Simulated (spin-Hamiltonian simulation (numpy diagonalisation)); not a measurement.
# Angular dependence of the EPR lines of an O⁻ hole

Each point is a computed resonance of a hole on one oxygen ion (O⁻) at 9.5 GHz for one direction of the field in the zy plane. Spin S = 1/2; g = 2.0114, 2.0250 and 2.0019 along x, y and z. Nuclei are left out.

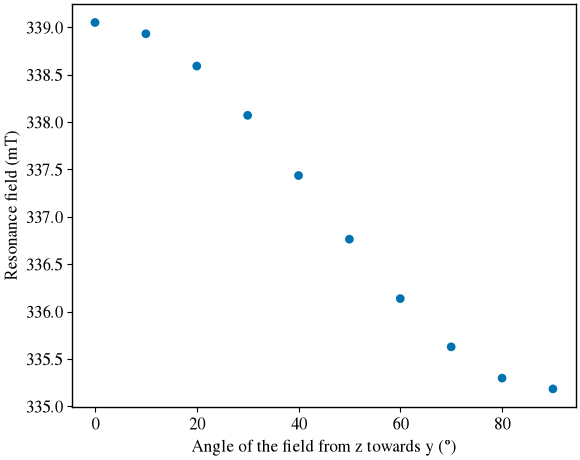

A spin 1/2 has one line at each angle. It sits at 339.1 mT with the field along z and at 335.2 mT along y, which gives g = 2.002 and 2.025 by hν = g μ_B B. In between g follows g² = gz² cos²θ + gy² sin²θ.
